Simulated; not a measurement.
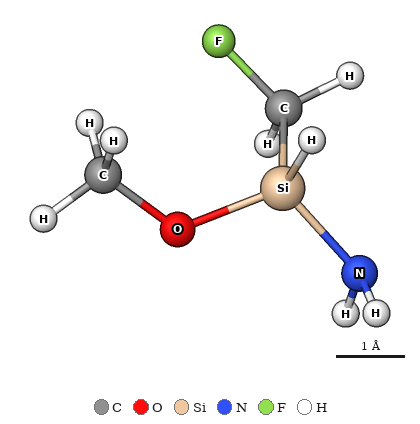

Fig. 1: The starting structure (ball-and-stick view, seen at a tilt).

**Nudged elastic band, with input and output: C$_{2}$H$_{8}$FNOSi**

C$_{2}$H$_{8}$FNOSi, computed with RKS PBE0-D4/cc-pVDZ.

It belongs to a series of runs on one base structure; here: band between the two ends.

Input file:
```yaml
crystal:
  periodic: [false, false, false]
  atoms:
    - { symbol: C, position_ang: [-1.079289, -1.208591, 1.426775] }
    - { symbol: O, position_ang: [0.167799, -0.967437, 0.807696] }
    - { symbol: Si, position_ang: [0.550818, 0.490768, 0.055596] }
    - { symbol: "N", position_ang: [2.185209, 0.501566, -0.519541] }
    - { symbol: C, position_ang: [-0.581863, 0.730785, -1.446999] }
    - { symbol: F, position_ang: [-1.916608, 0.655487, -1.033032] }
    - { symbol: H, position_ang: [-1.055466, -2.219579, 1.861413] }
    - { symbol: H, position_ang: [-1.912236, -1.148153, 0.706742] }
    - { symbol: H, position_ang: [-1.276765, -0.488157, 2.242653] }
    - { symbol: H, position_ang: [0.383601, 1.62333, 1.023637] }
    - { symbol: H, position_ang: [2.905826, 0.588854, 0.192652] }
    - { symbol: H, position_ang: [2.445992, -0.252501, -1.150649] }
    - { symbol: H, position_ang: [-0.411285, -0.047657, -2.212579] }
    - { symbol: H, position_ang: [-0.418734, 1.712084, -1.925762] }
basis:
  gaussian: { orbitals: cc-pVDZ }
hamiltonian:
  xc: pbe0
  dispersion: d4
neb:
  order_check: false
  images: 5
  f_tol: 0.05
  max_iterations: 60
  initial_path: idpp
  final_atoms:
    - { symbol: C, position_ang: [-1.07899037, -1.20869153, 1.42789533] }
    - { symbol: O, position_ang: [0.16250513, -0.97468747, 0.79546561] }
    - { symbol: Si, position_ang: [0.54954195, 0.48671715, 0.05187554] }
    - { symbol: "N", position_ang: [2.18633935, 0.50092315, -0.51636686] }
    - { symbol: C, position_ang: [-0.5806867, 0.7341535, -1.45093254] }
    - { symbol: F, position_ang: [-1.91466505, 0.65189471, -1.03503204] }
    - { symbol: H, position_ang: [-1.05133341, -2.21402365, 1.87473023] }
    - { symbol: H, position_ang: [-1.9176759, -1.15747831, 0.71413755] }
    - { symbol: H, position_ang: [-1.2704447, -0.47851178, 2.23623753] }
    - { symbol: H, position_ang: [0.37828373, 1.61313609, 1.02637348] }
    - { symbol: H, position_ang: [2.45171346, -0.24866203, -1.15091787] }
    - { symbol: H, position_ang: [2.90314524, 0.58524655, 0.20024641] }
    - { symbol: H, position_ang: [-0.40927491, -0.03847661, -2.22208912] }
    - { symbol: H, position_ang: [-0.42145882, 1.71925924, -1.92302125] }
```

Hardware: 2 threads of AMD EPYC (Zen 4), 16 GiB of memory available, shared host.

Launch command:
```bash
dft run input.yaml --threads 2 --pin off --max-ram 3072MiB --backend cpu --events-out ev --progress --plain --runs-dir out
```

Log:
```
Engine: dft, x86_64-unknown-linux-gnu
Functional definition: PBE0
  parameter a = 0.25
  parameter kappa = 0.804
  parameter beta = 0.06672455060314922
  exchange = (1 - a)*pbe_x(kappa = kappa, mu = beta*pi^2/3) + a*exact_x
  correlation = pbe_c(beta = beta)
1359 factors; integrals over basis functions are off by at most 3.5e-4 eV
mean field evaluation 1: about -16316.6718 eV, gradient 6.4e1 eV
mean field evaluation 2: about -16311.1817 eV, gradient 8.2e1 eV
mean field evaluation 4: about -16324.8395 eV, gradient 3.4e0 eV
mean field evaluation 8: about -16324.9176 eV, gradient 9.3e-2 eV
mean field evaluation 16: about -16324.9177 eV, gradient 1.6e-5 eV
mean field -16324.91766232 eV, -599.9296586635 hartree, gradient 1.6e-5 eV, S^2 0.000000; 0 other end points of the search recorded, 0 dependent functions left out
the calculation of the forces begins
reference -16324.91769128 eV, -599.9296597278 hartree; 29, 29 occupied and 99, 99 virtual orbitals, 1359 factors
1359 factors; integrals over basis functions are off by at most 7.4e-4 eV
mean field evaluation 32: about -16324.9178 eV, gradient 1.6e-5 eV
mean field -16324.91775813 eV, -599.9296621845 hartree, gradient 1.6e-5 eV, S^2 0.000000; 0 other end points of the search recorded, 0 dependent functions left out
[... from here on the field's lines of each further geometry are left out, up to the last ...]
NEB iter   1: max|band force component| = 1.379e0 eV/Å  barrier→ = 0.2704 eV  barrier← = 0.2704 eV  Δτ_max = 0.1067 Å  (188 SCF iters)
NEB iter   2: max|band force component| = 8.373e-1 eV/Å  barrier→ = 0.1830 eV  barrier← = 0.1831 eV  Δτ_max = 0.1504 Å  (143 SCF iters)
NEB iter   3: max|band force component| = 2.432e-1 eV/Å  barrier→ = 0.1358 eV  barrier← = 0.1358 eV  CI = image 3  Δτ_max = 0.1788 Å  (143 SCF iters)
NEB iter   4: max|band force component| = 3.165e-1 eV/Å  barrier→ = 0.1295 eV  barrier← = 0.1295 eV  CI = image 3  Δτ_max = 0.0502 Å  (145 SCF iters)
NEB iter   5: max|band force component| = 2.147e-1 eV/Å  barrier→ = 0.1202 eV  barrier← = 0.1203 eV  CI = image 3  Δτ_max = 0.0910 Å  (146 SCF iters)
NEB iter   6: max|band force component| = 1.993e-1 eV/Å  barrier→ = 0.1189 eV  barrier← = 0.1190 eV  CI = image 3  Δτ_max = 0.1796 Å  (144 SCF iters)
NEB iter   7: max|band force component| = 1.616e-1 eV/Å  barrier→ = 0.1125 eV  barrier← = 0.1125 eV  CI = image 3  Δτ_max = 0.1441 Å  (144 SCF iters)
NEB iter   8: max|band force component| = 9.781e-2 eV/Å  barrier→ = 0.1036 eV  barrier← = 0.1037 eV  CI = image 3  Δτ_max = 0.1487 Å  (147 SCF iters)
NEB iter   9: max|band force component| = 9.955e-2 eV/Å  barrier→ = 0.0972 eV  barrier← = 0.0973 eV  CI = image 3  Δτ_max = 0.0746 Å  (147 SCF iters)
NEB iter  10: max|band force component| = 6.013e-2 eV/Å  barrier→ = 0.0943 eV  barrier← = 0.0944 eV  CI = image 3  Δτ_max = 0.0744 Å  (148 SCF iters)
NEB iter  11: max|band force component| = 5.513e-2 eV/Å  barrier→ = 0.0916 eV  barrier← = 0.0917 eV  CI = image 3  Δτ_max = 0.0484 Å  (146 SCF iters)
NEB iter  12: max|band force component| = 8.612e-2 eV/Å  barrier→ = 0.0910 eV  barrier← = 0.0910 eV  CI = image 3  Δτ_max = 0.0097 Å  (133 SCF iters)
the calculation of the forces begins
reference -16324.90886346 eV, -599.9293353116 hartree; 29, 29 occupied and 99, 99 virtual orbitals, 1359 factors
1359 factors; integrals over basis functions are off by at most 6.6e-4 eV
mean field -16324.82749510 eV, -599.9263450793 hartree, gradient 1.8e-5 eV, S^2 0.000000; 1 other end points of the search recorded, 0 dependent functions left out
the calculation of the forces begins
reference -16324.82752381 eV, -599.9263461345 hartree; 29, 29 occupied and 99, 99 virtual orbitals, 1359 factors
NEB iter  13: max|band force component| = 2.538e-2 eV/Å  barrier→ = 0.0905 eV  barrier← = 0.0906 eV  CI = image 3  Δτ_max = 0.0000 Å  (246 SCF iters)
```

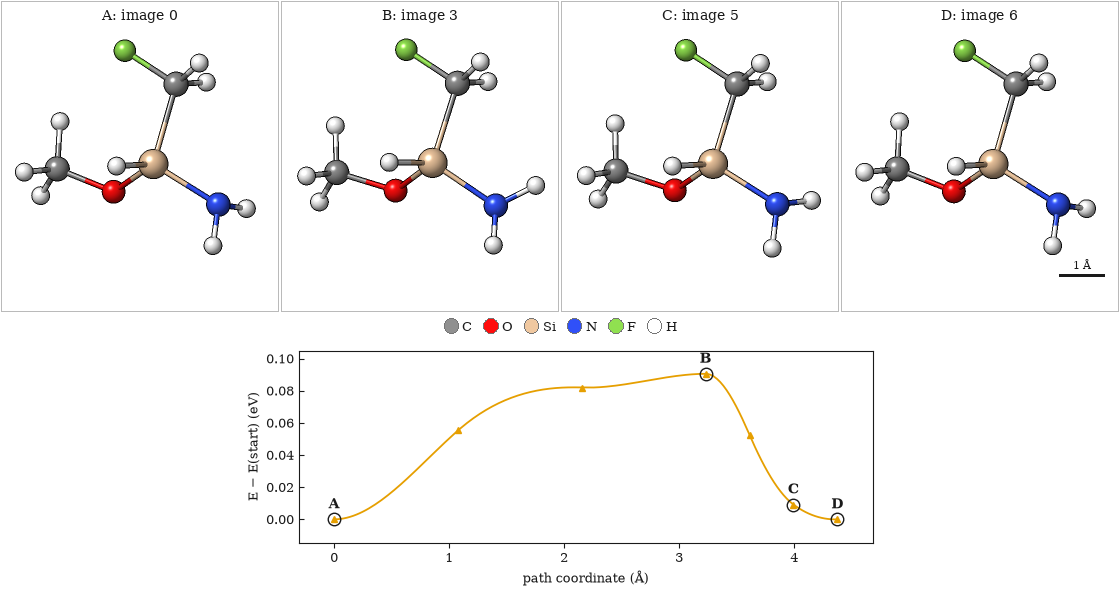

Fig. 2: Images of the last band (counted from 0; ball-and-stick, seen at a tilt) above the energy along the path; the line is a cubic interpolation that uses the forces. The highest image is number 3, 0.091 eV above the start and 0.091 eV above the end (the climbing image); start and end have the same energy. The path is 4.37 Å long. The band converged in 13 iterations.

```
Total energy: -16325.06664263 eV, -599.9351335891 hartree
Atom 0 at    -1.249745    -1.366910     1.216114 Å, force    -0.014465     0.002291     0.002448 eV/Å
Atom 1 at    -0.016135    -1.200190     0.552024 Å, force     0.022645     0.013610    -0.011284 eV/Å
Atom 2 at     0.560003     0.323723     0.134986 Å, force    -0.013233     0.011621     0.017256 eV/Å
Atom 3 at     2.210135     0.157272    -0.343127 Å, force     0.017627     0.001132    -0.003407 eV/Å
Atom 4 at    -0.409784     0.996470    -1.351017 Å, force     0.006402    -0.014441    -0.012620 eV/Å
Atom 5 at    -1.762424     1.028418    -0.995725 Å, force    -0.002104    -0.000488     0.003481 eV/Å
Atom 6 at    -1.328974    -2.417433     1.534282 Å, force     0.001707     0.001039    -0.000691 eV/Å
Atom 7 at    -2.101028    -1.130769     0.555162 Å, force     0.001510    -0.000918     0.001111 eV/Å
Atom 8 at    -1.327899    -0.726920     2.115175 Å, force     0.001368    -0.000410    -0.001219 eV/Å
Atom 9 at     0.328475     1.218944     1.320840 Å, force     0.000929    -0.004737     0.006524 eV/Å
Atom 10 at     2.538578     0.612949    -1.186474 Å, force    -0.009996    -0.003430     0.001072 eV/Å
Atom 11 at     2.945869     0.116615     0.353141 Å, force    -0.010695    -0.005354    -0.001054 eV/Å
Atom 12 at    -0.296779     0.341777    -2.233292 Å, force    -0.004980     0.003115    -0.007674 eV/Å
Atom 13 at    -0.103295     2.016852    -1.643485 Å, force     0.003285    -0.003029     0.006059 eV/Å
Dipole moment:     0.392149     0.232752    -0.078265 e Å
this run last wrote the band of iteration 13 to [file]
```

The last band as extended XYZ (Å, eV, eV/Å):
```
14
Properties=species:S:1:pos:R:3:forces:R:3 image=0 energy=-16325.15716
C    -1.0793   -1.2086    1.4268   -0.0014   0.0007   0.0034
O     0.1678   -0.9674    0.8077   -0.0050   0.0002  -0.0014
Si    0.5508    0.4908    0.0556   -0.0022   0.0016  -0.0008
N     2.1852    0.5016   -0.5195   -0.0029  -0.0006   0.0040
C    -0.5819    0.7308   -1.4470    0.0083  -0.0011  -0.0045
F    -1.9166    0.6555   -1.0330   -0.0019  -0.0007   0.0036
H    -1.0555   -2.2196    1.8614   -0.0012   0.0078  -0.0022
H    -1.9122   -1.1482    0.7067    0.0061  -0.0012   0.0069
H    -1.2768   -0.4882    2.2427    0.0007  -0.0062  -0.0072
H     0.3836    1.6233    1.0236   -0.0001  -0.0013   0.0003
H     2.9058    0.5889    0.1927    0.0001  -0.0005  -0.0017
H     2.4460   -0.2525   -1.1506    0.0028   0.0002  -0.0005
H    -0.4113   -0.0477   -2.2126   -0.0017   0.0016  -0.0005
H    -0.4187    1.7121   -1.9258   -0.0015  -0.0003   0.0007
14
Properties=species:S:1:pos:R:3:forces:R:3 image=1 energy=-16325.10189
C    -1.0914   -1.2687    1.3181    0.0014   0.0026  -0.0004
O     0.1883   -0.9783    0.7916    0.0017   0.0089   0.0103
Si    0.5674    0.4888    0.0604    0.0013   0.0062  -0.0024
N     2.1927    0.3569   -0.5405    0.0045   0.0116  -0.0034
C    -0.6123    0.7922   -1.3928   -0.0023  -0.0049   0.0027
F    -1.9228    0.9380   -0.9201   -0.0076  -0.0108   0.0011
H    -1.1442   -2.3502    1.5148    0.0033   0.0015  -0.0035
H    -1.9017   -0.9932    0.6227    0.0043   0.0016  -0.0055
H    -1.2594   -0.7368    2.2720   -0.0069   0.0000   0.0005
H     0.4441    1.6433    1.0147    0.0073   0.0144  -0.0087
H     2.8710    0.9927   -0.1328    0.0145  -0.0023   0.0535
H     2.5789   -0.5838   -0.5250   -0.0140  -0.0181  -0.0472
H    -0.5898   -0.0420   -2.1163    0.0001  -0.0060   0.0029
H    -0.3336    1.7119   -1.9382   -0.0075  -0.0048   0.0003
14
Properties=species:S:1:pos:R:3:forces:R:3 image=2 energy=-16325.07514
C    -1.1409   -1.3245    1.2666   -0.0003  -0.0004   0.0003
O     0.1089   -1.1144    0.6424   -0.0024  -0.0009   0.0007
Si    0.5532    0.4042    0.0786    0.0006   0.0055  -0.0021
N     2.1837    0.1795   -0.4838   -0.0021  -0.0046  -0.0018
C    -0.5240    0.9107   -1.3966   -0.0012  -0.0017   0.0015
F    -1.8272    1.1283   -0.9328    0.0008  -0.0006  -0.0006
H    -1.2404   -2.3997    1.4772    0.0002  -0.0003   0.0007
H    -1.9808   -1.0114    0.6227   -0.0003  -0.0003  -0.0004
H    -1.2183   -0.7753    2.2230    0.0005   0.0007  -0.0002
H     0.3308    1.4112    1.1775   -0.0006  -0.0018   0.0013
H     2.7047    1.0180   -0.7268    0.0000   0.0007  -0.0002
H     2.7589   -0.3943    0.1293    0.0028   0.0023   0.0007
H    -0.5489    0.1068   -2.1527    0.0006   0.0007  -0.0008
H    -0.1727    1.8316   -1.8962    0.0013   0.0006   0.0010
14
Properties=species:S:1:pos:R:3:forces:R:3 image=3 energy=-16325.06661
C    -1.2497   -1.3669    1.2161   -0.0145   0.0023   0.0024
O    -0.0161   -1.2002    0.5520    0.0226   0.0136  -0.0113
Si    0.5600    0.3237    0.1350   -0.0132   0.0116   0.0173
N     2.2101    0.1573   -0.3431    0.0176   0.0011  -0.0034
C    -0.4098    0.9965   -1.3510    0.0064  -0.0144  -0.0126
F    -1.7624    1.0284   -0.9957   -0.0021  -0.0005   0.0035
H    -1.3290   -2.4174    1.5343    0.0017   0.0010  -0.0007
H    -2.1010   -1.1308    0.5552    0.0015  -0.0009   0.0011
H    -1.3279   -0.7269    2.1152    0.0014  -0.0004  -0.0012
H     0.3285    1.2189    1.3208    0.0009  -0.0047   0.0065
H     2.5386    0.6129   -1.1865   -0.0100  -0.0034   0.0011
H     2.9459    0.1166    0.3531   -0.0107  -0.0054  -0.0011
H    -0.2968    0.3418   -2.2333   -0.0050   0.0031  -0.0077
H    -0.1033    2.0169   -1.6435    0.0033  -0.0030   0.0061
14
Properties=species:S:1:pos:R:3:forces:R:3 image=4 energy=-16325.10455
C    -1.2460   -1.4055    1.1410    0.0070  -0.0011  -0.0058
O     0.0006   -1.1983    0.5085    0.0167   0.0050  -0.0058
Si    0.5450    0.3621    0.1720   -0.0110   0.0203  -0.0031
N     2.2188    0.4123   -0.2233    0.0271   0.1152   0.0437
C    -0.3988    1.0403   -1.3272    0.0021   0.0104   0.0021
F    -1.7616    1.0339   -1.0123   -0.0158  -0.0023  -0.0021
H    -1.3165   -2.4652    1.4297    0.0121  -0.0012  -0.0094
H    -2.0876   -1.1630    0.4700    0.0094  -0.0034  -0.0064
H    -1.3527   -0.7918    2.0556    0.0057  -0.0038  -0.0066
H     0.2634    1.1916    1.3887   -0.0160   0.0020   0.0133
H     2.5410    0.3904   -1.1822   -0.0236  -0.1365  -0.0349
H     2.9320    0.0841    0.4167   -0.0085  -0.0211   0.0034
H    -0.2478    0.4081   -2.2210    0.0046   0.0068   0.0079
H    -0.1029    2.0716   -1.5875   -0.0098   0.0098   0.0038
14
Properties=species:S:1:pos:R:3:forces:R:3 image=5 energy=-16325.14793
C    -1.2270   -1.4497    1.0614   -0.0018   0.0003  -0.0008
O     0.0330   -1.1780    0.4831    0.0101  -0.0003   0.0026
Si    0.5462    0.4014    0.1922   -0.0008   0.0162  -0.0078
N     2.2279    0.4947   -0.2066    0.0063   0.0077   0.0036
C    -0.4137    1.0987   -1.2869   -0.0035   0.0029   0.0002
F    -1.7806    1.0223   -0.9982   -0.0061  -0.0040   0.0011
H    -1.2766   -2.5244    1.2931    0.0054  -0.0008  -0.0070
H    -2.0531   -1.1937    0.3768    0.0062  -0.0011  -0.0058
H    -1.3764   -0.8877    2.0027   -0.0026  -0.0037  -0.0022
H     0.2823    1.2126    1.4245    0.0098   0.0061   0.0015
H     2.5120    0.1259   -1.1100   -0.0108  -0.0481   0.0040
H     2.8903    0.1821    0.4983   -0.0050   0.0134   0.0049
H    -0.2213    0.5153   -2.2057    0.0007   0.0064  -0.0001
H    -0.1560    2.1514   -1.4962   -0.0080   0.0048   0.0059
14
Properties=species:S:1:pos:R:3:forces:R:3 image=6 energy=-16325.15721
C    -1.0841   -1.2089    1.4239   -0.0005  -0.0003   0.0006
O     0.1593   -0.9756    0.7950   -0.0001  -0.0006   0.0016
Si    0.5499    0.4861    0.0538    0.0018  -0.0003  -0.0006
N     2.1883    0.4991   -0.5100    0.0002   0.0012   0.0081
C    -0.5760    0.7361   -1.4518    0.0017  -0.0001  -0.0036
F    -1.9112    0.6549   -1.0396   -0.0011   0.0001   0.0006
H    -1.0587   -2.2146    1.8699   -0.0002   0.0004   0.0001
H    -1.9208   -1.1561    0.7079    0.0018   0.0002   0.0007
H    -1.2770   -0.4792    2.2324   -0.0008  -0.0009  -0.0012
H     0.3772    1.6118    1.0289    0.0006   0.0001  -0.0005
H     2.4546   -0.2502   -1.1445   -0.0006   0.0016   0.0013
H     2.9032    0.5820    0.2086   -0.0029  -0.0025  -0.0079
H    -0.4033   -0.0360   -2.2232    0.0006   0.0003   0.0007
H    -0.4144    1.7215   -1.9226   -0.0005   0.0006   0.0003
```

Results in brief:

- outcome: converged
- highest image above the start: 0.090 eV
- highest image above the end: 0.091 eV
- wall time: 3.1 min (CPU time 6 min)
- peak memory: 0.34 GiB

Whether the highest image is a saddle point, and of what order, was not checked.
